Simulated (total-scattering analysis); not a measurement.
# Liquid Zr: g(r) and the number of neighbours

The sample is liquid Zr at 1420 K, 1000 atoms in a periodic box. The method: classical molecular dynamics, EAM Zr potential (Mendelev and Ackland, Philos. Mag. Lett. 87, 349 (2007)). The density is 6.17 g/cm³. All curves are averages over 8.0 ps. How it was made: 1000 atoms placed at random at 6.06 g/cm³, melted at 2870 K for 8 ps, cooled at 100 K/ps. This is an undercooled liquid, since Zr melts at about 2128 K.

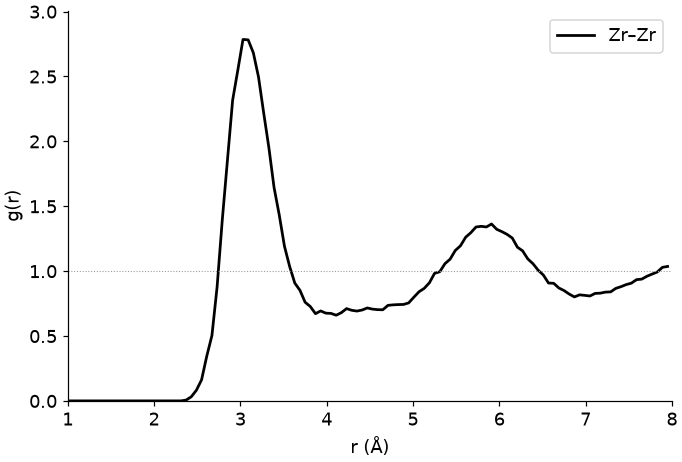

The Zr–Zr curve has its first peak at 3.06 Å and its first minimum at 4.08 Å. Counting up to there gives 11.76 Zr atoms around each Zr. g(r) doesn't fall to zero there (it stays at 0.68), so the count depends somewhat on where the shell is taken to end. Far out g(r) tends to 1, the average density: there is no long-range order.

Unless a measurement is named, the values are calculated.

Measured cost: 53 s on 1 thread of Intel Xeon 6975P-C (Granite Rapids), shared host (LAMMPS, dynamics of 37434 steps in all, Zr, 1000 atoms).
